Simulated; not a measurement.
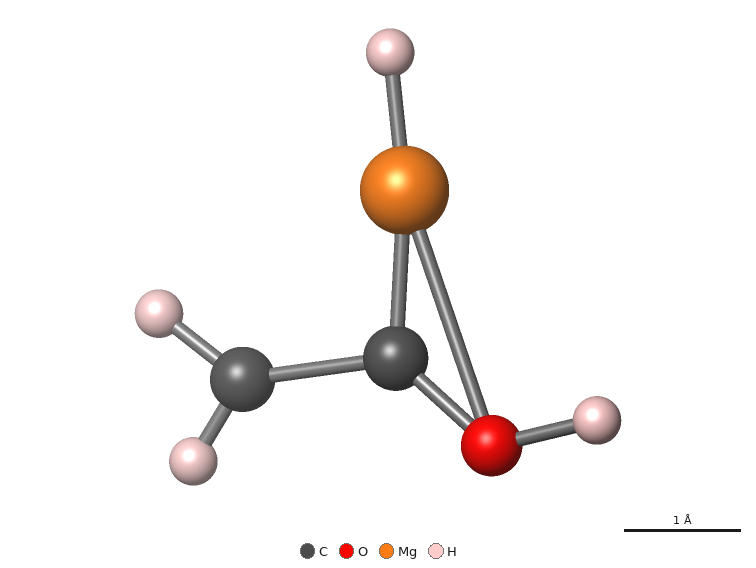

The picture shows the input geometry.

Input file:

```yaml
crystal:
  periodic: [false, false, false]
  atoms:
    - {symbol: C, position_ang: [-1.007814, 0.597146, 0.029510]}
    - {symbol: C, position_ang: [0.369219, 0.204280, -0.090823]}
    - {symbol: O, position_ang: [1.349064, 0.801111, -0.342383]}
    - {symbol: Mg, position_ang: [0.254984, -1.214459, 0.193842]}
    - {symbol: H, position_ang: [-1.363501, 1.353054, -0.063426]}
    - {symbol: H, position_ang: [-1.849539, 0.164881, 0.230197]}
    - {symbol: H, position_ang: [2.284158, 0.441324, -0.406490]}
    - {symbol: H, position_ang: [-0.036571, -2.347339, 0.449573]}
basis:
  gaussian: {orbitals: def2-SVP}
hamiltonian: {xc: pbe, dispersion: d4}
relax: {f_tol: 0.03, max_steps: 250}
```

It was started with:

```sh
dft run in.yaml --threads 2 --pin off --events-out ev --progress --plain --max-ram 4352MiB
```

What the program printed (its end):

```
mean field -9615.48465765 eV, -353.3625435592 hartree, gradient 1.4e-5 eV, S^2 0.000000; 1 other end points of the search recorded, 0 dependent functions left out
the calculation of the forces begins
reference -9615.48470443 eV, -353.3625452781 hartree; 18, 18 occupied and 62, 62 virtual orbitals, 870 factors
Total energy: -9615.61150196 eV, -353.3672050014 hartree
Atom 0 at    -0.929222     0.797699    -0.019500 Å, force    -0.000701    -0.010231     0.001243 eV/Å
Atom 1 at     0.347817     0.326953    -0.110787 Å, force     0.002080    -0.004712     0.000145 eV/Å
Atom 2 at     1.333907     1.226798    -0.421045 Å, force    -0.014788     0.014168    -0.000336 eV/Å
Atom 3 at     0.171381    -1.722193     0.301789 Å, force    -0.002532    -0.000447     0.000748 eV/Å
Atom 4 at    -1.191824     1.860388    -0.184178 Å, force    -0.003186     0.006879    -0.000467 eV/Å
Atom 5 at    -1.770649     0.123663     0.227233 Å, force     0.004607     0.006311    -0.001517 eV/Å
Atom 6 at     2.179043     0.750629    -0.450034 Å, force     0.013081    -0.009932     0.000062 eV/Å
Atom 7 at    -0.140452    -3.363939     0.656522 Å, force     0.001439    -0.002037     0.000121 eV/Å
Dipole moment:     0.302805    -0.147434    -0.014959 e Å
```

Time and hardware: the calculation behind this (8 atoms in its input) needed 19 s of wall time on 2 threads of Arm Neoverse V1. The host was shared with other jobs. The program was a development build.
